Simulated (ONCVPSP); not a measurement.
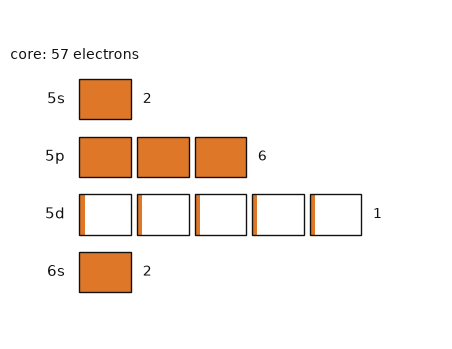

The valence shells of the reference configuration: a box for each of the 2l + 1 orbitals, shaded by the share of the shell that is filled, with the electron count at the right.

**Pseudopotential generation, with input and output: Er**

Erbium (Er, Z = 68), core [Kr] 4d10 4f11, reference valence 5s2 5p6 5d1 6s2, valence charge 11. Level asked for: ONCV potential, PBEsol, scalar-relativistic, made with ONCVPSP 4.0.1.

## Input file
```
# ATOM AND REFERENCE CONFIGURATION
# atsym  z   nc   nv     iexc    psfile
  Er 68.00   10    4  -116133      upf
#
#   n    l    f
    1    0    2.00
    2    0    2.00
    2    1    6.00
    3    0    2.00
    3    1    6.00
    3    2   10.00
    4    0    2.00
    4    1    6.00
    4    2   10.00
    4    3   11.00
    5    0    2.00
    5    1    6.00
    5    2    1.00
    6    0    2.00
#
# PSEUDOPOTENTIAL AND OPTIMIZATION
# lmax
    3
#
#   l,   rc,      ep,       ncon, nbas, qcut
    0    2.40    0.00    3    6    4.10
    1    1.75    0.00    4    7    7.40
    2    2.70    0.00    5   10    6.80
    3    2.55    0.08    5    9    3.80
#
# LOCAL POTENTIAL
# lloc, lpopt,  rc(5),   dvloc0
    4    4    1.65    0.00
#
# VANDERBILT-KLEINMAN-BYLANDER PROJECTORs
# l, nproj, debl
    0    2    1.10
    1    2    2.10
    2    2    1.50
    3    2    2.40
#
# MODEL CORE CHARGE
# icmod, fcfact, rcfact
    2    0.20    0.75
#
# LOG DERIVATIVE ANALYSIS
# epsh1, epsh2, depsh
   -4.00    5.00    0.02
#
# OUTPUT GRID
# rlmax, drl
    6.00    0.01
#
# TEST CONFIGURATIONS
# ncnf
    4
# nvcnf
#   n    l    f
    4
    5    0    2.00
    5    1    6.00
    5    2    1.00
    6    0    1.00
#
    4
    5    0    2.00
    5    1    6.00
    5    2    1.00
    6    0    0.00
#
    4
    5    0    2.00
    5    1    6.00
    5    2    0.00
    6    0    0.00
#
    4
    5    0    2.00
    5    1    6.00
    5    2    1.50
    6    0    1.50
#
```

Run as:
```bash
oncvpsp.x < Er.dat > Er.out
```

## Log (extracts)
```
ONCVPSP  (Optimized Norm-Conservinng Vanderbilt PSeudopotential)
scalar-relativistic version 4.0.1

#   n    l    f        energy (Ha)
    1    0    2.00    -2.1079792E+03
    2    0    2.00    -3.5436406E+02
    2    1    6.00    -3.1346725E+02
    3    0    2.00    -7.9622247E+01
    3    1    6.00    -6.7184724E+01
    3    2   10.00    -5.1614499E+01
    4    0    2.00    -1.5917862E+01
    4    1    6.00    -1.1822622E+01
    4    2   10.00    -6.3387558E+00
    4    3   11.00    -3.4963965E-01
    5    0    2.00    -2.0596544E+00
    5    1    6.00    -1.0942053E+00
    5    2    1.00    -7.7447925E-02
    6    0    2.00    -1.6291379E-01

Reference configufation results
  iterations    35
  all-electron total energy (Ha)   -1.30820034D+04

Begin loop to  construct optimized pseudo wave functions
and semi-local pseudopoentials for all angular momenta

Calculating optimized projector #   1

 for l=   0

    Fraction of norm inside rc  0.988318
    Optimizing pswf for qcut=   4.10 a_B^-1,  ecut=   8.41 Ha
    Residual kinetic energy error=  2.30D-06 Ha

    Energy error per electron        Cutoff
         Ha          eV             Ha
         0.01000     0.27211        3.72
         0.00100     0.02721        4.96
         0.00010     0.00272        6.14
         0.00001     0.00027        7.25

Calculating optimized projector #   2

 for l=   0

    Fraction of norm inside rc  0.128230
    Optimizing pswf for qcut=   4.10 a_B^-1,  ecut=   8.41 Ha
    Residual kinetic energy error=  4.27D-05 Ha

    Energy error per electron        Cutoff
         Ha          eV             Ha
         0.01000     0.27211        2.78
         0.00100     0.02721        3.96
         0.00010     0.00272        6.32
         0.00001     0.00027       20.46

   Wellstate for l =  1  n =  7
     eigenvalue =   1.0058
     asymptotic potential =   1.5058
     half-point radius =  4.8338

Calculating optimized projector #   1

 for l=   1

    Fraction of norm inside rc  0.750551
    Optimizing pswf for qcut=   7.40 a_B^-1,  ecut=  27.37 Ha
    Residual kinetic energy error=  4.90D-06 Ha

    Energy error per electron        Cutoff
         Ha          eV             Ha
         0.01000     0.27211       13.28
         0.00100     0.02721       19.22
         0.00010     0.00272       23.10
         0.00001     0.00027       26.60

Calculating optimized projector #   2

 for l=   1

    Fraction of norm inside rc  0.063710
    Optimizing pswf for qcut=   7.40 a_B^-1,  ecut=  27.37 Ha
    Residual kinetic energy error=  7.81D-06 Ha

    Energy error per electron        Cutoff
         Ha          eV             Ha
         0.01000     0.27211        7.36
         0.00100     0.02721       18.43
         0.00010     0.00272       23.17
         0.00001     0.00027       27.09

   Wellstate for l =  2  n =  7
     eigenvalue =   1.4226
     asymptotic potential =   1.9226
     half-point radius =  4.9966

Calculating optimized projector #   1

 for l=   2

    Fraction of norm inside rc  0.554554
    Optimizing pswf for qcut=   6.80 a_B^-1,  ecut=  23.13 Ha
    Residual kinetic energy error=  1.35D-09 Ha

    Energy error per electron        Cutoff
         Ha          eV             Ha
         0.01000     0.27211        6.91
         0.00100     0.02721        9.83
         0.00010     0.00272       12.40
         0.00001     0.00027       14.58

Calculating optimized projector #   2

 for l=   2

    Fraction of norm inside rc  0.199783
    Optimizing pswf for qcut=   6.80 a_B^-1,  ecut=  23.13 Ha
    Residual kinetic energy error=  6.80D-10 Ha

    Energy error per electron        Cutoff
         Ha          eV             Ha
         0.01000     0.27211        8.40
         0.00100     0.02721       11.10
         0.00010     0.00272       13.70
         0.00001     0.00027       15.95

   Wellstate for l =  3  n =  5
     eigenvalue =   0.0800
     asymptotic potential =   0.5800
     half-point radius = 27.5788

   Wellstate for l =  3  n =  7
     eigenvalue =   2.4800
     asymptotic potential =   2.9800
     half-point radius =  4.6713

Calculating optimized projector #   1

 for l=   3

    Fraction of norm inside rc  0.000452
    Optimizing pswf for qcut=   3.80 a_B^-1,  ecut=   7.21 Ha
    Residual kinetic energy error=  9.03D-05 Ha
 ERROR pspot:  first pseudo wave function has node,          program will stop
 ERROR pspot: try changing psp parameters for this l
```

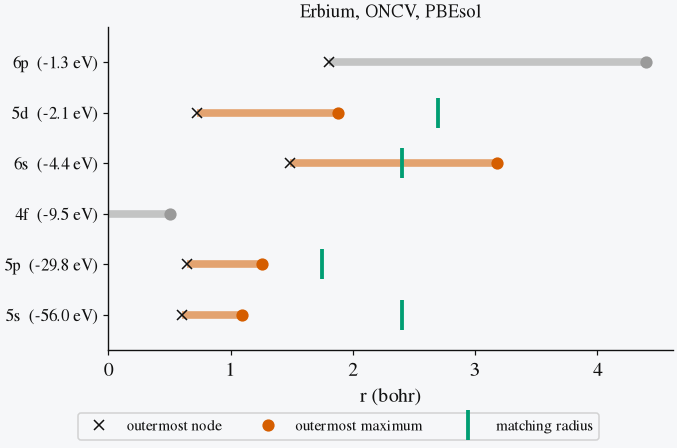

Outer shells of the all-electron reference atom: each bar runs from the outermost node (or the nucleus) to the outermost maximum of u(r); the tick is the radius chosen for the pseudo-wave. Shells without a tick have no pseudo-wave of their own. Levels, nodes and maxima are from ld1.x, scalar-relativistic.

- Radii against the shells: 5s: 2.40 bohr, outside the maximum; 5p: 1.75 bohr, outside the maximum; 6s: 2.40 bohr, between node and maximum; 5d: 2.70 bohr, outside the maximum.

## What the run reported

```tsv
quantity	value
outcome	ended with an error
hardware	1 CPU thread, shared host
wall time	2.4 s
```

## What went wrong

The generator stopped with the message “ERROR pspot: first pseudo wave function has node, program will stop”. In words: the optimised pseudo-wave of the first projector has a node, so the radial equation cannot be inverted for a potential. The open f shell is frozen into the core, so the potential fits one valence alone and carries no f magnetism. It was at work on the f channel when it stopped.
